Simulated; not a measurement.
# Simulated STM of Ir(100)-(3x1) missing row, part 3 of 3

Aim: Tersoff-Hamann images and vacuum spectra of Ir(100)-(3x1) missing row.

Plane-wave DFT, PBE, built-in PAW (the session's first sound run).

So far, work function, upper face (eV): step 2 (relaxing the slab, PBE) 5.25; step 3 (band densities for the images, PBE) 5.26; step 4 (another functional: hamiltonian.xc = "lda") 5.61.

## 5. Another functional: hamiltonian.xc = "rpbe"

This step: plane-wave DFT, RPBE, built-in PAW; Tersoff-Hamann images, but for the change named below.

The geometry is kept and the functional is RPBE; other changes against the main runs: but for the change named below files.

Contents of input.yaml:

```yaml
crystal:
  lattice:
    - [8.1458701193, 0.0, 0.0]
    - [0.0, 2.7152900398, 0.0]
    - [0.0, 0.0, 22.76]
  atoms:
    - { symbol: Ir, position: [0.1666666667, 0.5, 0.3734622144] }
    - { symbol: Ir, position: [0.5000000017, 0.5, 0.3734622144] }
    - { symbol: Ir, position: [0.8333333317, 0.5, 0.3734622144] }
    - { symbol: Ir, position: [1.7e-09, 0.0, 0.4578207381] }
    - { symbol: Ir, position: [0.3333333317, 0.0, 0.4578207381] }
    - { symbol: Ir, position: [0.6666666667, 0.0, 0.4578207381] }
    - { symbol: Ir, position: [0.1666666667, 0.5, 0.5402425269] }
    - { symbol: Ir, position: [0.5067820634, 0.5, 0.545267178] }
    - { symbol: Ir, position: [0.8265512699, 0.5, 0.545267178] }
    - { symbol: Ir, position: [0.0038448842, 0.0, 0.6216137125] }
    - { symbol: Ir, position: [0.3294884491, 0.0, 0.6216137125] }
kpoints:
  mp_grid: { grid: [8, 22, 1] }
hamiltonian:
  xc: rpbe
scf:
  occupations: { method: fermi_dirac, width: 0.05 }
  convergence: { dr2_threshold: 1.0e-09 }
  n_extra_bands: 23
efield:
  axis: 3
  dipole_correction: true
  ramp_position: 0.97
  ramp_width: 0.06
output:
  band_densities: [{ e_range: [-0.4, 0] }, { e_range: [0, 0.4] }]
  write_potential: true
  write_density: true
  volumetric_format: npy
```

Command:

```
> dft run input.yaml --threads 4 --pin off --max-ram 6144MiB --backend cpu --events-out ev --progress --plain --runs-dir out
```

Numbers of over 12 decimals in the logs are rounded to 6 here.

Output:

```text
[...]
Crystal: 11 atoms, lattice volume = 503.415 Å³
Basis set: ecut = 420 eV, 9935 PW (Γ)
Bands: 117, of which v1, the nominal top of the filled ones, is band 94 counted from 1 (93 counted from 0)
Symmetry: 4 space group operations
[...]
k-points: 60 of 176
[...]
SCF iter   1: F=—  HF=-131428.534463 eV  |F-HF|=—  |Δ(HF+E_count)|=         —  Δρ=7.52e-3  dr2=1.68e0  ethr=1.77e-3  p=0.016 e·Å  D=5.65e-3 V/Å  ΔV_dip=-0.13 eV  dr2_dipole=2.64e-1  V_vac-E_F(+/−)=4.98/5.11 eV  ⟨swp⟩=8.0  Hψ=29847  notcnv=0  defer=267
[...]
SCF iter  12: F=-131428.505797 eV  HF=-131428.505797 eV  |F-HF|=5.53e-10  |Δ(HF+E_count)|=   3.84e-9  Δρ=1.18e-7  dr2=2.52e-10  ethr=1.00e-12  p=0.033 e·Å  D=1.18e-2 V/Å  ΔV_dip=-0.27 eV  dr2_dipole=2.09e-11  V_vac-E_F(+/−)=5.11/5.38 eV  ⟨swp⟩=16.9  Hψ=25059  notcnv=0
SCF 1 converged in 12 iterations: F = -131428.505797 eV  dr2 = 2.52e-10
[...]
SCF converged after 12 iterations
Free energy (F): -131428.505797 eV
[...]
Internal energy: -131428.369661 eV  (E = F + TS)
E sigma→0 (E₀):  -131428.437729 eV
Entropy (-TS):   -0.136136 eV (-12.376 meV/atom)
Fermi energy:    4.332053 eV
Dipole field:    D = 0.011764 V/Å  (p = 0.032727 e·Å, saw-weighted, corrected)
Work function:   Φ+ = 5.1093 eV   Φ− = 5.3770 eV
[...]
--- Band table (eV; the first three rows and the last of 60) ---
  k-point 0: bands = [... 90 lower, 3.8799, 3.9107, 4.0740, 4.1364, 4.2642, 4.3871, 4.6389, 4.6772, ... 19 higher]
  k-point 1: bands = [... 90 lower, 3.8431, 4.0315, 4.1045, 4.1089, 4.2713, 4.3448, 4.4284, 4.7205, ... 19 higher]
  k-point 2: bands = [... 90 lower, 3.6811, 3.8258, 4.0979, 4.1167, 4.2211, 4.4419, 4.4725, 4.5669, ... 19 higher]
  k-point 59: bands = [... 90 lower, 4.7143, 4.8303, 5.0881, 5.1064, 5.3832, 5.5877, 5.9123, 6.0573, ... 19 higher]
--- Band densities, each state counted as filled ---
  window                                       electrons  max residual (eV)  cut levels
  e_range: [-0.4, 0]                            6.420455             4.5e-6           0
  e_range: [0, 0.4]                             5.840909             5.3e-5           0
```

The job ended after 2.8 min (4 threads of Arm Neoverse V1, shared host; peak memory 3.8 GiB).

This step gave:

```
energy at zero smearing        : -131428.4377 eV
work function, upper face      : 5.109 eV
work function, lower face      : 5.377 eV
dipole along the normal        : 0.03273 e·Å
decay constant at -0.4 V       : 1.262 Å⁻¹
decay constant at +0.4 V       : 1.196 Å⁻¹
step between the vacuum levels : -0.2677 eV
```

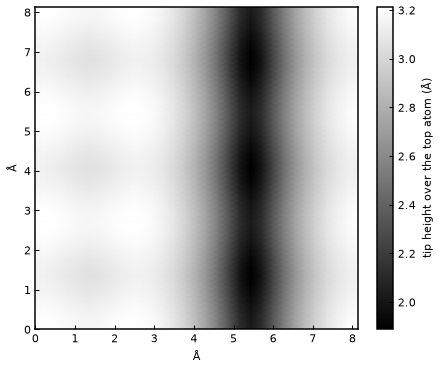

Tip height over the top atom over a1 and a2. Constant current at the density 1.491e-04 e/Å^3, sample bias -0.4 V. The cell is repeated, with its origin at the lower left corner.

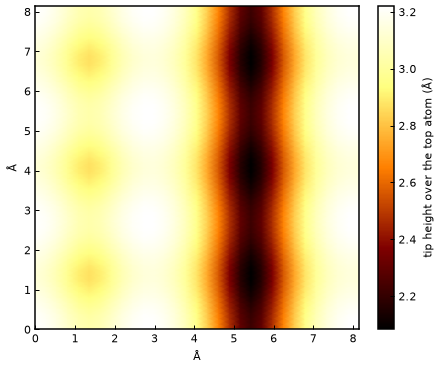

Tip height over the top atom over a1 and a2. Constant current at the density 1.660e-04 e/Å^3, sample bias +0.4 V. The cell is repeated, with its origin at the lower left corner.

The work function comes to 5.11 eV, -0.15 eV from the first level.

## 6. The same run with other settings

This step: plane-wave DFT, PBE, built-in PAW; Tersoff-Hamann images.

A run with a changed input: it repeats the earlier run that gave the images with kpoints.mp_grid.grid from [8, 22, 1] to [2, 6, 1]; its output block differs too.

input.yaml: that of step 5 with these lines changed.

```diff
@@ -18,5 +18,5 @@
 kpoints:
-  mp_grid: { grid: [8, 22, 1] }
+  mp_grid: { grid: [2, 6, 1] }
 hamiltonian:
-  xc: rpbe
+  xc: pbe
 scf:
```

Output:

```text
[...]
Crystal: 11 atoms, lattice volume = 503.415 Å³
Basis set: ecut = 420 eV, 9935 PW (Γ)
Bands: 117, of which v1, the nominal top of the filled ones, is band 94 counted from 1 (93 counted from 0)
Symmetry: 4 space group operations
[...]
k-points: 8 of 12
[...]
SCF iter   1: F=—  HF=-131279.719203 eV  |F-HF|=—  |Δ(HF+E_count)|=         —  Δρ=7.39e-3  dr2=1.27e0  ethr=1.77e-3  p=0.016 e·Å  D=5.65e-3 V/Å  ΔV_dip=-0.13 eV  dr2_dipole=2.98e-1  V_vac-E_F(+/−)=5.08/5.21 eV  ⟨swp⟩=8.0  Hψ=3967  notcnv=0  defer=37
[...]
SCF iter  12: F=-131279.684672 eV  HF=-131279.684672 eV  |F-HF|=3.49e-10  |Δ(HF+E_count)|=   2.18e-9  Δρ=1.43e-7  dr2=2.24e-10  ethr=1.00e-12  p=0.037 e·Å  D=1.32e-2 V/Å  ΔV_dip=-0.30 eV  dr2_dipole=8.54e-12  V_vac-E_F(+/−)=5.21/5.51 eV  ⟨swp⟩=16.8  Hψ=3334  notcnv=0
SCF 1 converged in 12 iterations: F = -131279.684672 eV  dr2 = 2.24e-10
[...]
SCF converged after 12 iterations
Free energy (F): -131279.684672 eV
[...]
Internal energy: -131279.548088 eV  (E = F + TS)
E sigma→0 (E₀):  -131279.616380 eV
Entropy (-TS):   -0.136584 eV (-12.417 meV/atom)
Fermi energy:    4.205694 eV
Dipole field:    D = 0.013177 V/Å  (p = 0.036659 e·Å, saw-weighted, corrected)
Work function:   Φ+ = 5.2082 eV   Φ− = 5.5081 eV
[...]
--- Band table (eV; the first three rows and the last of 8) ---
  k-point 0: bands = [... 90 lower, 3.7895, 3.8269, 3.9852, 4.0705, 4.1877, 4.2910, 4.5441, 4.6004, ... 19 higher]
  k-point 1: bands = [... 90 lower, 3.5465, 3.6525, 3.7248, 3.9085, 4.0745, 4.2821, 4.3316, 4.4389, ... 19 higher]
  k-point 2: bands = [... 90 lower, 3.8523, 3.9627, 4.1130, 4.1245, 4.3733, 4.3984, 4.5012, 4.5837, ... 19 higher]
  k-point 7: bands = [... 90 lower, 4.6296, 4.7728, 4.9959, 5.0362, 5.3114, 5.5027, 5.8715, 6.0554, ... 19 higher]
--- Band densities, each state counted as filled ---
  window                                       electrons  max residual (eV)  cut levels
  e_range: [-0.4, 0]                            7.500000             3.7e-6           0
  e_range: [0, 0.4]                             6.333333             4.5e-5           0
```

Wall time 18 s (4 threads); peak memory 1.5 GiB.

```
                                    quantity  this run  earlier run  difference
              work function, upper face (eV)     5.208        5.260      -0.052
              work function, lower face (eV)     5.508        5.533      -0.025
               dipole along the normal (e·Å)   0.03666      0.03331      0.0033
              decay constant at -0.4 V (Å⁻¹)     1.307        1.287       0.020
corrugation at -0.4 V, setpoint from 3 Å (Å)     1.610        1.305        0.31
              decay constant at +0.4 V (Å⁻¹)     1.202        1.224      -0.022
corrugation at +0.4 V, setpoint from 3 Å (Å)     1.005        1.133       -0.13
```

What moves beyond 0.01 in its unit (for the dipole 0.5 % and 5e-5 e·Å, for corrugations under 0.1 Å a tenth of their size): corrugation at -0.4 V, setpoint from 3 Å (+0.305 Å), dipole along the normal (+0.00335 e·Å), corrugation at +0.4 V, setpoint from 3 Å (-0.128 Å), work function, upper face (-0.0519 eV) and work function, lower face (-0.0246 eV), among others.

The change shows in the results, which are not taken further.

## 7. The same run with other settings: basis.ecutrho_ratio = 8 and hamiltonian.xc = "rpbe"

This step: plane-wave DFT, PBE, built-in PAW; Tersoff-Hamann images, but for the change named below.

Another changed input: it repeats the earlier run that gave the images with basis.ecutrho_ratio to 8 and hamiltonian.xc from pbe to rpbe; its output block differs too.

input.yaml: that of step 6 with these lines changed.

```diff
@@ -18,5 +18,5 @@
 kpoints:
-  mp_grid: { grid: [2, 6, 1] }
+  mp_grid: { grid: [8, 22, 1] }
 hamiltonian:
-  xc: pbe
+  xc: rpbe
 scf:
@@ -35 +35,3 @@
   volumetric_format: npy
+basis:
+  ecutrho_ratio: 8
```

Output:

```text
[...]
Crystal: 11 atoms, lattice volume = 503.415 Å³
Basis set: ecut = 420 eV, 9935 PW (Γ)
Bands: 117, of which v1, the nominal top of the filled ones, is band 94 counted from 1 (93 counted from 0)
Symmetry: 4 space group operations
[...]
k-points: 60 of 176
[...]
SCF iter   1: F=—  HF=-131428.540345 eV  |F-HF|=—  |Δ(HF+E_count)|=         —  Δρ=7.56e-3  dr2=1.69e0  ethr=1.77e-3  p=0.016 e·Å  D=5.65e-3 V/Å  ΔV_dip=-0.13 eV  dr2_dipole=2.64e-1  V_vac-E_F(+/−)=4.98/5.11 eV  ⟨swp⟩=8.0  Hψ=29824  notcnv=0  defer=280
[...]
SCF iter  12: F=-131428.505758 eV  HF=-131428.505758 eV  |F-HF|=1.75e-10  |Δ(HF+E_count)|=  2.62e-10  Δρ=1.46e-7  dr2=5.72e-10  ethr=1.00e-12  p=0.033 e·Å  D=1.18e-2 V/Å  ΔV_dip=-0.27 eV  dr2_dipole=6.02e-11  V_vac-E_F(+/−)=5.11/5.38 eV  ⟨swp⟩=15.3  Hψ=28011  notcnv=0
SCF 1 converged in 12 iterations: F = -131428.505758 eV  dr2 = 5.72e-10
[...]
SCF converged after 12 iterations
Free energy (F): -131428.505758 eV
[...]
Internal energy: -131428.369622 eV  (E = F + TS)
E sigma→0 (E₀):  -131428.437690 eV
Entropy (-TS):   -0.136136 eV (-12.376 meV/atom)
Fermi energy:    4.332029 eV
Dipole field:    D = 0.011772 V/Å  (p = 0.032751 e·Å, saw-weighted, corrected)
Work function:   Φ+ = 5.1092 eV   Φ− = 5.3772 eV
[...]
--- Band table (eV; the first three rows and the last of 60) ---
  k-point 0: bands = [... 90 lower, 3.8798, 3.9107, 4.0740, 4.1364, 4.2642, 4.3871, 4.6389, 4.6772, ... 19 higher]
  k-point 1: bands = [... 90 lower, 3.8431, 4.0315, 4.1045, 4.1088, 4.2713, 4.3447, 4.4284, 4.7205, ... 19 higher]
  k-point 2: bands = [... 90 lower, 3.6810, 3.8258, 4.0979, 4.1166, 4.2211, 4.4418, 4.4724, 4.5669, ... 19 higher]
  k-point 59: bands = [... 90 lower, 4.7143, 4.8302, 5.0881, 5.1063, 5.3832, 5.5877, 5.9123, 6.0572, ... 19 higher]
--- Band densities, each state counted as filled ---
  window                                       electrons  max residual (eV)  cut levels
  e_range: [-0.4, 0]                            6.420455             2.9e-6           0
  e_range: [0, 0.4]                             5.840909             1.3e-5           0
```

Elapsed: 2.8 min, on 4 threads; peak memory 4 GiB.

This step gave:

| Property | Result |
| --- | --- |
| dipole along the normal | 0.03275 e·Å |
| step between the vacuum levels | -0.2679 eV |

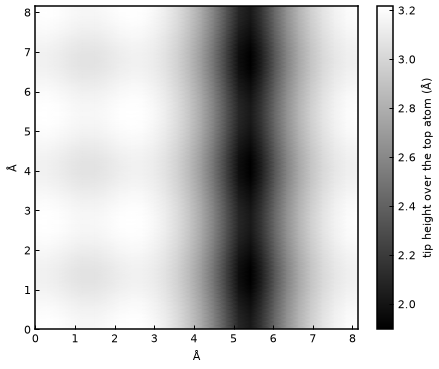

Tip height over the top atom over a1 and a2. Constant current at the density 1.491e-04 e/Å^3, sample bias -0.4 V. The cell is repeated, with its origin at the lower left corner.

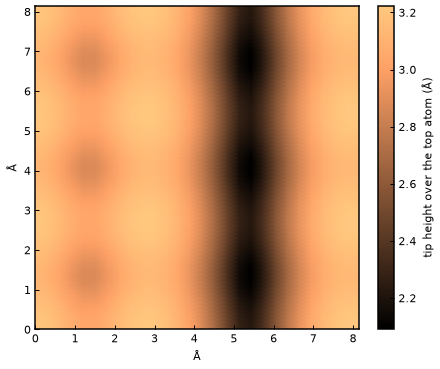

Tip height over the top atom over a1 and a2. Constant current at the density 1.660e-04 e/Å^3, sample bias +0.4 V. The cell is repeated, with its origin at the lower left corner.

```
                                    quantity  this run  earlier run  difference
              work function, upper face (eV)     5.109        5.260       -0.15
              work function, lower face (eV)     5.377        5.533       -0.16
               dipole along the normal (e·Å)   0.03275      0.03331     -5.6e-4
              decay constant at -0.4 V (Å⁻¹)     1.262        1.287      -0.025
corrugation at -0.4 V, setpoint from 3 Å (Å)     1.326        1.305       0.021
              decay constant at +0.4 V (Å⁻¹)     1.196        1.224      -0.028
corrugation at +0.4 V, setpoint from 3 Å (Å)     1.140        1.133      0.0079
```

What moves beyond 0.01 in its unit (for the dipole 0.5 % and 5e-5 e·Å, for corrugations under 0.1 Å a tenth of their size): work function, lower face (-0.156 eV), work function, upper face (-0.151 eV), dipole along the normal (-0.000562 e·Å), decay constant at +0.4 V (-0.028 Å⁻¹) and decay constant at -0.4 V (-0.025 Å⁻¹), among others.

## 8. Summary of results

- work function: 5.26 eV
- filled states, sample bias -0.05 V, setpoint the mean density at 3 Å: corrugation 1.0 Å, highest over Ir
- filled states, sample bias -0.05 V, setpoint the mean density at 5 Å: corrugation 0.49 Å, highest 1.3 Å off the nearest upper atom (Ir)
- filled states, sample bias -0.4 V, setpoint the mean density at 3 Å: corrugation 1.3 Å, highest over Ir
- filled states, sample bias -0.4 V, setpoint the mean density at 5 Å: corrugation 0.59 Å, highest 1.3 Å off the nearest upper atom (Ir)
- filled states, sample bias -1.2 V, setpoint the mean density at 3 Å: corrugation 1.4 Å, highest over Ir
- filled states, sample bias -1.2 V, setpoint the mean density at 5 Å: corrugation 0.69 Å, highest 1.3 Å off the nearest upper atom (Ir)
- empty states, sample bias +0.05 V, setpoint the mean density at 3 Å: corrugation 1.2 Å, highest over Ir
- empty states, sample bias +0.05 V, setpoint the mean density at 5 Å: corrugation 0.68 Å, highest 1.3 Å off the nearest upper atom (Ir)
- empty states, sample bias +0.4 V, setpoint the mean density at 3 Å: corrugation 1.1 Å, highest over Ir
- empty states, sample bias +0.4 V, setpoint the mean density at 5 Å: corrugation 0.42 Å, highest over Ir
- empty states, sample bias +1.2 V, setpoint the mean density at 3 Å: corrugation 1.2 Å, highest over Ir
- empty states, sample bias +1.2 V, setpoint the mean density at 5 Å: corrugation 0.50 Å, highest over Ir

In words: The bright spots lie over Ir or, by bias and height, over a site between the upper atoms in the filled states and over Ir or, by bias and height, over a site between the upper atoms in the empty states, with corrugations from 0.42 to 1.4 Å. Between 3 and 5 Å the density falls as exp(−2κz) with κ from 1.16 to 1.30 Å⁻¹, so the current drops by a factor of 10 to 14 per ångström. Windows of 0.1 eV or less hold few states of the mesh, so their images are sensitive to sampling. The Tersoff-Hamann model takes an s-wave tip and leaves out forces between tip and sample. The in-plane cell was held at the value typed in, not relaxed. Spin-orbit coupling is left out, which matters for the bands of elements this heavy.

[Logs are printed without paths, hosts, clocks, repeated set-up lines and the standing remarks that a program may print on its own settings, such as how far it seeks lower states.]

[Hosts, paths, dates, database ids (printed as entryN), source tags and the programs' standing remarks are cut or masked in the printed files.]
